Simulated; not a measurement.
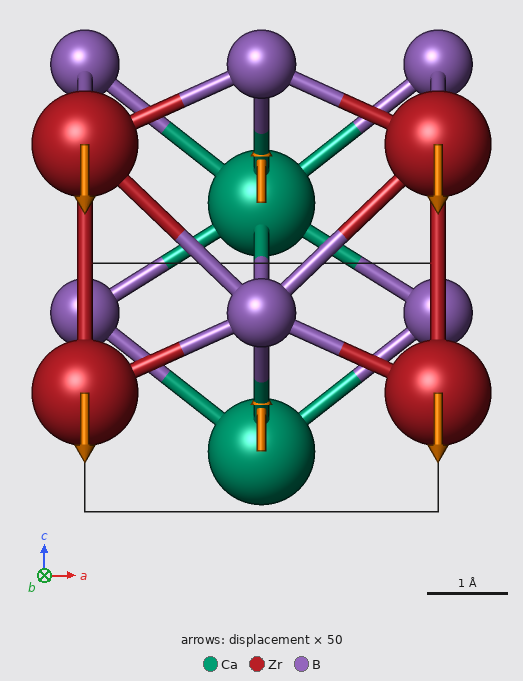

This is a relaxation of crystalline CaZrB2 (a generated structure, set up in P4mm). The starting structure is drawn; orange arrows show the displacements (the part carried along by the change of the cell is left out), magnified 50 times.

The picture is a ball-and-stick view of the cell of the calculation, repeated 1 × 1 × 2 with one cell outlined, seen along the b axis.

Computed with DFT PBE, scalar-relativistic, plane waves, PAW. Set-up: plane-wave cutoff 420 eV; k-point mesh 10 × 10 × 14; occupations gaussian; smearing width 0.1 eV; no spin polarisation; cell and atoms relaxed; force threshold 0.01 eV/Å; at most 80 steps.

### What did the optimiser do to the structure, and how much energy did it gain?

The energy falls by 5.6 meV per cell of the calculation in 4 accepted moves (6 points after the start). The largest force component goes from 0.095 to 0.00049 eV/Å. The pressure goes from −0.22 to 0.00 GPa. The line search rejected the trial step at point 1 of the run, counted from 0. The SCF was repeated once at an unchanged geometry on a basis and grid sized afresh for the cell, which shifted the energy by 0.1 meV per cell of the calculation at most. The Zr atom moves most relative to the cell: 0.018 Å along −c. Largest moves by element: Zr 0.018 Å, Ca 0.017 Å, B 0.001 Å. The drawn cell changes as follows: a = b 4.451 → 4.418 Å (−0.7 %), c 3.133 → 3.165 Å (+1.0 %); the volume changes by −0.5 %. Among the contacts that change: Ca–Ca 3.133 → 3.165 Å, Zr–Zr 3.133 → 3.165 Å, Ca–Zr 3.234 → 3.205 Å, B–Ca 2.830 → 2.818 Å. The space group stays P4mm (No. 99).

Time and hardware: the PBE cell relaxation behind this (4 atoms in its input) took 2.5 min of wall time on one thread of Arm Neoverse V1, with a peak memory of 0.51 GiB. Launch command: `dft run input.yaml --threads 1 --pin off --max-ram 2048MiB --backend cpu --events-out ev --progress --plain --runs-dir out`. The host was shared, and the program was a development build.
